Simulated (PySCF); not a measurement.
# C₃H₁₄Si₃: a tour of settings, part 2 of 3

PySCF 2.14.0. Atoms count from 0.

## 4. J couplings: PBE0/6-31G*

What the job is given:

```
{"job": {"kind": "j", "xc": "PBE0", "basis": "6-31G*", "scf": {"conv": 1e-11}}, "charge": 0, "multiplicity": 1}
C     -2.170929    -0.053225    -0.521548
C     -0.800659    -0.673636    -0.763819
C      0.350620    -0.044014     0.038064
Si     0.578791     1.798054    -0.409376
Si     1.943097    -0.989377    -0.441394
Si     0.070609    -0.235232     1.917009
H     -2.169505     1.000842    -0.789040
H     -2.457135    -0.146175     0.523470
H     -2.922268    -0.558061    -1.127114
H     -0.576089    -0.599753    -1.833469
H     -0.861822    -1.741294    -0.526569
H     -0.486861     2.643251     0.140282
H      1.851528     2.287380     0.123631
H      0.576192     1.947086    -1.869233
H      2.174057    -0.872020    -1.885272
H      1.789936    -2.413088    -0.122960
H      3.103714    -0.460354     0.274116
H     -0.315626    -1.619785     2.211839
H     -0.984419     0.652450     2.417792
H      1.301620     0.087629     2.640556
```

Level: PBE0/6-31G* indirect spin-spin coupling, non-relativistic, gas phase.

Standard output:

```text
final grid: 144616 points
cycle   1  E = -990.5838195090  dE =  8.242e-02  |g| = 3.664e-01  |ddm| = 3.598e+00
cycle   2  E = -990.5605270817  dE =  2.329e-02  |g| = 4.615e-01  |ddm| = 8.403e-01
cycle   3  E = -990.6193668832  dE = -5.884e-02  |g| = 5.896e-02  |ddm| = 5.612e-01
cycle   4  E = -990.6202008264  dE = -8.339e-04  |g| = 2.559e-02  |ddm| = 9.165e-02
cycle   5  E = -990.6203700587  dE = -1.692e-04  |g| = 3.880e-03  |ddm| = 2.708e-02
cycle   6  E = -990.6203741048  dE = -4.046e-06  |g| = 9.073e-04  |ddm| = 5.501e-03
cycle   7  E = -990.6203743238  dE = -2.190e-07  |g| = 2.209e-04  |ddm| = 1.053e-03
cycle   8  E = -990.6203743367  dE = -1.293e-08  |g| = 4.368e-05  |ddm| = 2.622e-04
cycle   9  E = -990.6203743373  dE = -5.559e-10  |g| = 1.120e-05  |ddm| = 7.508e-05
cycle  10  E = -990.6203743373  dE = -4.161e-11  |g| = 1.570e-06  |ddm| = 2.005e-05
cycle  11  E = -990.6203743373  dE =  1.592e-12  |g| = 1.927e-07  |ddm| = 2.622e-06
converged SCF energy = -990.6203743373

Indirect spin-spin couplings (Hz)
  i      j    bonds     total        FC       PSO       DSO        SD
  0 C    1 C    1     45.792    45.678    -0.096     0.210         -
  0 C    2 C    2     -1.115    -1.031    -0.138     0.054         -
  0 C    3 Si   3     -2.449    -2.477     0.033    -0.015     0.010
  0 C    4 Si   3     -6.322    -6.282    -0.051     0.037    -0.027
  0 C    5 Si   3     -2.444    -2.472     0.033    -0.015     0.010
  0 C    6 H    1    139.212   137.456     0.948     0.808         -
  0 C    7 H    1    139.203   137.447     0.948     0.808         -
  0 C    8 H    1    140.442   138.743     0.978     0.721         -
  0 C    9 H    2     -4.008    -4.080     0.148    -0.075         -
  0 C   10 H    2     -4.009    -4.081     0.148    -0.075         -
  0 C   11 H    4      0.604     0.480    -0.055     0.179         -
  0 C   12 H    4      0.578     0.794     0.095    -0.310         -
  0 C   13 H    4      0.245     0.222     0.010     0.013         -
  0 C   14 H    4     -0.350    -0.299     0.103    -0.154         -
  0 C   15 H    4     -0.351    -0.300     0.103    -0.154         -
  0 C   16 H    4      2.363     2.522     0.121    -0.280         -
  0 C   17 H    4      0.245     0.223     0.010     0.012         -
  0 C   18 H    4      0.605     0.481    -0.055     0.179         -
  0 C   19 H    4      0.576     0.791     0.095    -0.310         -
  1 C    2 C    1     41.229    41.112    -0.191     0.309         -
  1 C    3 Si   2      1.969     1.763     0.168    -0.024     0.062
  1 C    4 Si   2      1.390     1.300     0.084    -0.031     0.037
  1 C    5 Si   2      1.968     1.763     0.168    -0.024     0.062
  1 C    6 H    2     -3.976    -4.065     0.131    -0.042         -
  1 C    7 H    2     -3.970    -4.059     0.131    -0.042         -
  1 C    8 H    2     -2.854    -2.947     0.189    -0.096         -
  1 C    9 H    1    145.713   143.940     0.690     1.083         -
  1 C   10 H    1    145.701   143.927     0.690     1.083         -
  1 C   11 H    3     -0.131    -0.110     0.017    -0.037         -
  1 C   12 H    3      4.981     5.232     0.095    -0.346         -
  1 C   13 H    3      2.015     1.931    -0.050     0.134         -
  1 C   14 H    3      1.568     1.506    -0.042     0.104         -
  1 C   15 H    3      1.565     1.502    -0.041     0.104         -
  1 C   16 H    3      5.721     5.996     0.085    -0.359         -
  1 C   17 H    3      2.017     1.933    -0.050     0.134         -
  1 C   18 H    3     -0.130    -0.110     0.017    -0.037         -
  1 C   19 H    3      4.981     5.231     0.095    -0.346         -
  2 C    3 Si   1    -49.203   -49.792     1.718    -0.140    -0.988
  2 C    4 Si   1    -48.949   -49.535     1.734    -0.137    -1.011
  2 C    5 Si   1    -49.219   -49.808     1.716    -0.140    -0.988
  2 C    6 H    3      2.234     2.046     0.001     0.187         -
  2 C    7 H    3      2.230     2.042     0.001     0.186         -
  2 C    8 H    3     10.784    10.857     0.210    -0.283         -
  2 C    9 H    2     -1.717    -2.040     0.142     0.181         -
  2 C   10 H    2     -1.717    -2.041     0.142     0.181         -
  2 C   11 H    2      2.075     2.157    -0.036    -0.046         -
  2 C   12 H    2      5.390     5.468    -0.071    -0.007         -
  2 C   13 H    2      1.962     2.016    -0.046    -0.008         -
  2 C   14 H    2      2.151     2.206    -0.034    -0.021         -
  2 C   15 H    2      2.152     2.207    -0.034    -0.021         -
  2 C   16 H    2      4.580     4.678    -0.070    -0.027         -
  2 C   17 H    2      1.958     2.011    -0.046    -0.008         -
  2 C   18 H    2      2.072     2.154    -0.036    -0.046         -
  2 C   19 H    2      5.385     5.462    -0.071    -0.006         -
  3 Si   4 Si   2     -2.815    -2.917     0.119     0.008    -0.025
  3 Si   5 Si   2     -2.412    -2.458     0.089     0.008    -0.051
  3 Si   6 H    4      0.200     0.272     0.095    -0.242     0.074
  3 Si   7 H    4      0.262     0.194    -0.006     0.042     0.032
  3 Si   9 H    3     -2.490    -2.543     0.089    -0.078     0.042
  3 Si  10 H    3    -10.682   -10.736    -0.159     0.257    -0.043
  3 Si  11 H    1   -176.433  -176.576     0.886    -0.287    -0.455
  3 Si  12 H    1   -172.315  -172.478     0.909    -0.284    -0.462
  3 Si  13 H    1   -176.416  -176.640     0.969    -0.286    -0.460
  3 Si  14 H    3     -1.837    -1.896     0.049    -0.030     0.040
  3 Si  15 H    3     -8.003    -8.185    -0.065     0.268    -0.021
  3 Si  16 H    3     -0.860    -0.933     0.054    -0.027     0.046
  3 Si  17 H    3     -7.028    -7.184    -0.079     0.262    -0.027
  3 Si  18 H    3     -2.880    -2.913     0.038    -0.046     0.041
  3 Si  19 H    3      0.074     0.005     0.033    -0.001     0.038
  4 Si   5 Si   2     -2.807    -2.908     0.119     0.008    -0.026
  4 Si   6 H    4      0.476     0.478    -0.115     0.154    -0.041
  4 Si   7 H    4      0.476     0.478    -0.115     0.154    -0.041
  4 Si   8 H    4     -0.805    -0.859    -0.120     0.165     0.009
  4 Si   9 H    3     -2.512    -2.545     0.098    -0.108     0.043
  4 Si  10 H    3     -2.505    -2.538     0.098    -0.108     0.043
  4 Si  11 H    3     -8.520    -8.697    -0.068     0.267    -0.022
  4 Si  12 H    3     -1.953    -1.998     0.065    -0.065     0.045
  4 Si  13 H    3     -0.899    -0.973     0.036     0.001     0.038
  4 Si  14 H    1   -176.193  -176.413     0.956    -0.276    -0.460
  4 Si  15 H    1   -176.195  -176.415     0.956    -0.276    -0.460
  4 Si  16 H    1   -175.660  -175.859     0.954    -0.278    -0.478
  4 Si  17 H    3     -0.905    -0.979     0.036     0.001     0.038
  4 Si  18 H    3     -8.524    -8.701    -0.068     0.267    -0.022
  4 Si  19 H    3     -1.945    -1.990     0.065    -0.065     0.045
  5 Si   6 H    4      0.261     0.193    -0.006     0.042     0.032
  5 Si   7 H    4      0.200     0.272     0.095    -0.241     0.074
  5 Si   9 H    3    -10.678   -10.733    -0.159     0.257    -0.043
  5 Si  10 H    3     -2.500    -2.553     0.089    -0.078     0.042
  5 Si  11 H    3     -2.880    -2.914     0.038    -0.046     0.041
  5 Si  12 H    3      0.072     0.002     0.033    -0.001     0.038
  5 Si  13 H    3     -7.031    -7.187    -0.079     0.262    -0.027
  5 Si  14 H    3     -7.995    -8.177    -0.065     0.268    -0.021
  5 Si  15 H    3     -1.845    -1.904     0.049    -0.030     0.040
  5 Si  16 H    3     -0.859    -0.932     0.054    -0.027     0.046
  5 Si  17 H    1   -176.416  -176.640     0.970    -0.286    -0.460
  5 Si  18 H    1   -176.431  -176.574     0.886    -0.287    -0.456
  5 Si  19 H    1   -172.355  -172.518     0.910    -0.284    -0.463
  6 H    7 H    2    -15.560   -14.804     1.320    -2.077         -
  6 H    8 H    2    -16.667   -15.772     1.408    -2.303         -
  6 H    9 H    3      3.650     3.656     0.054    -0.060         -
  6 H   10 H    3     12.542    13.443     1.597    -2.497         -
  6 H   11 H    5      1.308     0.047    -1.018     2.279         -
  6 H   12 H    5     -1.199    -0.184     0.153    -1.168         -
  6 H   13 H    5      0.505     0.032    -0.548     1.021         -
  6 H   14 H    5     -0.172     0.022     0.267    -0.460         -
  6 H   15 H    5     -0.207     0.241     0.521    -0.970         -
  6 H   16 H    5     -0.746    -0.170     0.392    -0.967         -
  6 H   17 H    5     -0.403     0.052     0.446    -0.901         -
  6 H   18 H    5      0.288    -0.070    -0.197     0.555         -
  6 H   19 H    5     -0.752    -0.027     0.332    -1.057         -
  7 H    8 H    2    -16.677   -15.783     1.407    -2.302         -
  7 H    9 H    3     12.544    13.444     1.597    -2.497         -
  7 H   10 H    3      3.652     3.659     0.054    -0.060         -
  7 H   11 H    5      0.286    -0.072    -0.197     0.555         -
  7 H   12 H    5     -0.752    -0.027     0.332    -1.058         -
  7 H   13 H    5     -0.404     0.052     0.446    -0.901         -
  7 H   14 H    5     -0.207     0.241     0.522    -0.970         -
  7 H   15 H    5     -0.172     0.021     0.268    -0.461         -
  7 H   16 H    5     -0.746    -0.170     0.392    -0.967         -
  7 H   17 H    5      0.505     0.033    -0.547     1.019         -
  7 H   18 H    5      1.303     0.042    -1.018     2.279         -
  7 H   19 H    5     -1.198    -0.184     0.153    -1.168         -
  8 H    9 H    3      2.994     3.069     0.015    -0.090         -
  8 H   10 H    3      2.987     3.063     0.016    -0.091         -
  8 H   11 H    5     -0.150     0.030     0.477    -0.658         -
  8 H   12 H    5     -0.971    -0.179     0.553    -1.345         -
  8 H   13 H    5     -0.172    -0.026     0.312    -0.458         -
  8 H   14 H    5     -0.290    -0.102     0.348    -0.537         -
  8 H   15 H    5     -0.290    -0.102     0.349    -0.537         -
  8 H   16 H    5     -0.253     0.371     0.511    -1.134         -
  8 H   17 H    5     -0.172    -0.026     0.312    -0.458         -
  8 H   18 H    5     -0.153     0.027     0.477    -0.657         -
  8 H   19 H    5     -0.973    -0.181     0.553    -1.345         -
  9 H   10 H    2    -16.195   -15.852     1.063    -1.406         -
  9 H   11 H    4     -0.551    -0.080     0.213    -0.683         -
  9 H   12 H    4     -0.851     0.051     0.318    -1.220         -
  9 H   13 H    4      0.894     0.011    -0.754     1.638         -
  9 H   14 H    4      0.716    -0.166    -0.759     1.642         -
  9 H   15 H    4     -0.195    -0.040     0.011    -0.166         -
  9 H   16 H    4     -0.791     0.280     0.346    -1.417         -
  9 H   17 H    4     -0.772    -0.379     0.656    -1.049         -
  9 H   18 H    4     -0.667    -0.103     0.701    -1.265         -
  9 H   19 H    4      1.151     1.959     0.666    -1.474         -
 10 H   11 H    4     -0.666    -0.101     0.700    -1.265         -
 10 H   12 H    4      1.150     1.958     0.666    -1.474         -
 10 H   13 H    4     -0.774    -0.380     0.656    -1.050         -
 10 H   14 H    4     -0.196    -0.040     0.012    -0.168         -
 10 H   15 H    4      0.717    -0.165    -0.758     1.640         -
 10 H   16 H    4     -0.795     0.276     0.346    -1.417         -
 10 H   17 H    4      0.900     0.016    -0.755     1.639         -
 10 H   18 H    4     -0.551    -0.081     0.212    -0.682         -
 10 H   19 H    4     -0.850     0.052     0.318    -1.221         -
 11 H   12 H    2     -1.145     0.361     0.112    -1.618         -
 11 H   13 H    2      0.418     1.979     0.098    -1.659         -
 11 H   14 H    4     -1.054    -0.119     0.314    -1.248         -
 11 H   15 H    4      3.758     4.679     0.420    -1.341         -
 11 H   16 H    4     -0.921    -0.109     0.252    -1.064         -
 11 H   17 H    4     -0.663     0.171     0.280    -1.114         -
 11 H   18 H    4      0.935     0.046    -0.434     1.322         -
 11 H   19 H    4     -0.394    -0.097     0.035    -0.332         -
 12 H   13 H    2     -1.960    -0.343     0.143    -1.759         -
 12 H   14 H    4     -0.252    -0.121    -0.022    -0.109         -
 12 H   15 H    4     -0.420     0.501     0.289    -1.210         -
 12 H   16 H    4      1.305     0.363    -0.403     1.345         -
 12 H   17 H    4     -1.236    -0.321     0.319    -1.233         -
 12 H   18 H    4     -0.394    -0.097     0.035    -0.332         -
 12 H   19 H    4      0.826     0.222    -0.276     0.879         -
 13 H   14 H    4      0.702     0.007    -0.334     1.029         -
 13 H   15 H    4     -1.154    -0.311     0.309    -1.152         -
 13 H   16 H    4     -0.521    -0.081     0.095    -0.535         -
 13 H   17 H    4      4.020     4.885     0.434    -1.299         -
 13 H   18 H    4     -0.663     0.171     0.280    -1.114         -
 13 H   19 H    4     -1.236    -0.322     0.319    -1.233         -
 14 H   15 H    2     -0.558     1.002     0.120    -1.679         -
 14 H   16 H    2     -0.402     1.222     0.155    -1.779         -
 14 H   17 H    4     -1.152    -0.309     0.309    -1.152         -
 14 H   18 H    4      3.749     4.669     0.420    -1.340         -
 14 H   19 H    4     -0.421     0.500     0.289    -1.210         -
 15 H   16 H    2     -0.397     1.228     0.155    -1.779         -
 15 H   17 H    4      0.713     0.020    -0.333     1.027         -
 15 H   18 H    4     -1.055    -0.121     0.314    -1.248         -
 15 H   19 H    4     -0.250    -0.119    -0.022    -0.109         -
 16 H   17 H    4     -0.520    -0.079     0.095    -0.536         -
 16 H   18 H    4     -0.921    -0.109     0.252    -1.064         -
 16 H   19 H    4      1.302     0.361    -0.403     1.343         -
 17 H   18 H    2      0.419     1.981     0.098    -1.660         -
 17 H   19 H    2     -1.944    -0.325     0.143    -1.762         -
 18 H   19 H    2     -1.149     0.358     0.112    -1.619         -
```

Wall time 57 s (1 thread of Arm Neoverse N1, shared host); peak memory 0.76 GiB.

The basis is not made for couplings: without tight functions at the nuclei these values are rough.

Beyond four bonds or across contacts, the largest of 1 Hz or more: H6–H11 1.3 Hz, H7–H18 1.3 Hz, H6–H12 -1.2 Hz, H7–H19 -1.2 Hz.

Couplings of 1 Hz or more over one to four bonds, nine at most for each number, with means over like pairs (isotopes 13C, 1H, 29Si):

```csv
pair,bonds,J (Hz),Fermi contact (Hz)
Si3–H11,1,-175.4,-175.6
C1–H9,1,145.7,143.9
C0–H6,1,139.6,137.9
C2–Si3,1,-49.1,-49.7
C0–C1,1,45.8,45.7
C1–C2,1,41.2,41.1
H6–H7,2,-16.3,-15.5
H9–H10,2,-16.2,-15.9
C0–H9,2,-4.0,-4.1
C1–H6,2,-3.6,-3.7
C2–H11,2,3.1,3.2
Si3–Si4,2,-2.7,-2.8
C1–Si3,2,1.8,1.6
C2–H9,2,-1.7,-2.0
C0–C2,2,-1.1,-1.0
H6–H9,3,6.4,6.7
Si3–H9,3,-5.2,-5.3
C2–H6,3,5.1,5.0
C0–Si3,3,-3.7,-3.7
Si3–H14,3,-3.5,-3.6
C1–H11,3,2.5,2.6
```

Means hide unlike values in this fixed geometry: H6–H9 from 3.0 to 12.5 Hz; Si3–H9 from -10.7 to -2.5 Hz; C2–H6 from 2.2 to 10.8 Hz. They hold only if the pairs exchange fast.

The spin-dipole term was solved for some atoms only; pairs without it lack that part.

Joined with the shifts from before (PBE0/pcSseg-1, unscaled), the couplings predict the line list below for 600 MHz.

1H NMR δ 3.98 (s, 9H), 1.74 (q, J = 6.4 Hz, 2H), 1.21 (t, J = 6.4 Hz, 3H). The letters are first-order; like nuclei with unlike couplings give more lines.

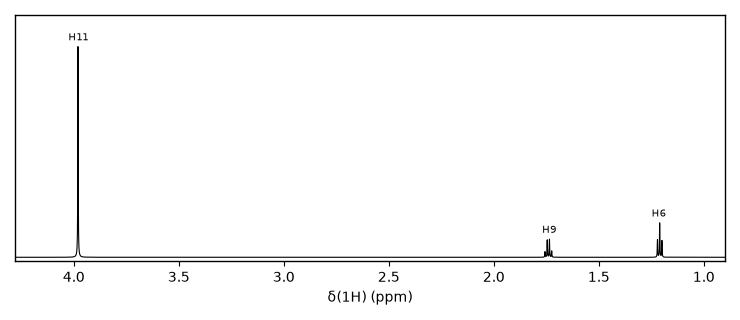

Simulated proton spectrum at 600 MHz, by exact diagonalisation of each spin system; lines 1.2 Hz wide, exchangeable protons uncoupled.

## 5. Nuclear shieldings: HSE06/def2-SVPD

Same as in step 4 but for these lines:

```diff
@@ -1,2 +1,2 @@
-{"job": {"kind": "j", "xc": "PBE0", "basis": "6-31G*", "scf": {"conv": 1e-11}}, "charge": 0, "multiplicity": 1}
+{"job": {"kind": "nmr", "xc": "HSE06", "basis": "def2-SVPD", "pop": true}, "charge": 0, "multiplicity": 1}
 C     -2.170929    -0.053225    -0.521548
```

Level: GIAO HSE06/def2-SVPD NMR shielding, non-relativistic, gas phase.

Standard output:

```text
coarse grid: 16816 points
cycle   1  E = -990.2131584120  dE =  2.514e-02  |g| = 3.843e-01  |ddm| = 6.356e+00
cycle   2  E = -990.1721882071  dE =  4.097e-02  |g| = 5.337e-01  |ddm| = 1.769e+00
cycle   3  E = -990.2516145192  dE = -7.943e-02  |g| = 7.954e-02  |ddm| = 1.084e+00
cycle   4  E = -990.2532649934  dE = -1.650e-03  |g| = 3.116e-02  |ddm| = 2.352e-01
cycle   5  E = -990.2535155905  dE = -2.506e-04  |g| = 5.846e-03  |ddm| = 6.306e-02
cycle   6  E = -990.2535231453  dE = -7.555e-06  |g| = 1.631e-03  |ddm| = 1.906e-02
final grid: 144616 points
cycle   7  E = -990.3875151486  dE = -4.211e-05  |g| = 5.691e-03  |ddm| = 1.870e-01
cycle   8  E = -990.3875057006  dE =  9.448e-06  |g| = 8.032e-03  |ddm| = 2.286e-02
cycle   9  E = -990.3875233431  dE = -1.764e-05  |g| = 7.953e-04  |ddm| = 1.372e-02
cycle  10  E = -990.3875235155  dE = -1.724e-07  |g| = 3.138e-04  |ddm| = 2.276e-03
cycle  11  E = -990.3875235292  dE = -1.373e-08  |g| = 4.535e-05  |ddm| = 7.272e-04
cycle  12  E = -990.3875235299  dE = -6.678e-10  |g| = 1.228e-05  |ddm| = 1.917e-04
converged SCF energy = -990.3875235299

GIAO shielding tensors (ppm)
atom      isotropic    diamagn.    paramagn.     s11        s22        s33       span
  0 C      179.587     258.397     -78.810    173.254    175.018    190.489     17.236
  1 C      164.553     250.817     -86.264    155.395    158.877    179.389     23.994
  2 C      197.150     254.106     -56.956    185.215    187.870    218.365     33.150
  3 Si     468.832     879.447    -410.615    425.078    458.418    523.001     97.922
  4 Si     461.383     877.560    -416.177    430.910    434.077    519.160     88.251
  5 Si     468.850     879.454    -410.604    425.126    458.440    522.983     97.857
  6 H       30.634      34.633      -3.999     25.653     30.622     35.627      9.973
  7 H       30.634      34.626      -3.992     25.655     30.618     35.629      9.973
  8 H       30.602      21.678       8.924     26.037     27.511     38.257     12.220
  9 H       29.953      35.125      -5.172     24.679     29.592     35.587     10.909
 10 H       29.953      35.129      -5.176     24.682     29.588     35.588     10.906
 11 H       27.422      34.029      -6.607     23.947     25.733     32.586      8.639
 12 H       27.739      32.776      -5.037     24.349     25.700     33.169      8.820
 13 H       27.816      33.535      -5.719     24.686     25.351     33.410      8.724
 14 H       27.784      32.600      -4.816     24.363     25.804     33.184      8.821
 15 H       27.784      32.601      -4.817     24.362     25.802     33.186      8.824
 16 H       27.659      32.336      -4.676     24.204     25.437     33.336      9.132
 17 H       27.817      33.539      -5.722     24.686     25.351     33.413      8.726
 18 H       27.423      34.036      -6.612     23.949     25.736     32.586      8.637
 19 H       27.740      32.780      -5.039     24.349     25.701     33.171      8.822
```

Run time: 1.8 min. Hardware: 1 thread of Arm Neoverse N1, shared host; peak memory 1.3 GiB.

Key values: δ C1 29.1, C0 14.0, C2 -3.5, Si3 -83.2, H11 4.19, H9 1.92 ppm (means over like atoms).

(Continued in part 3 of 3.)
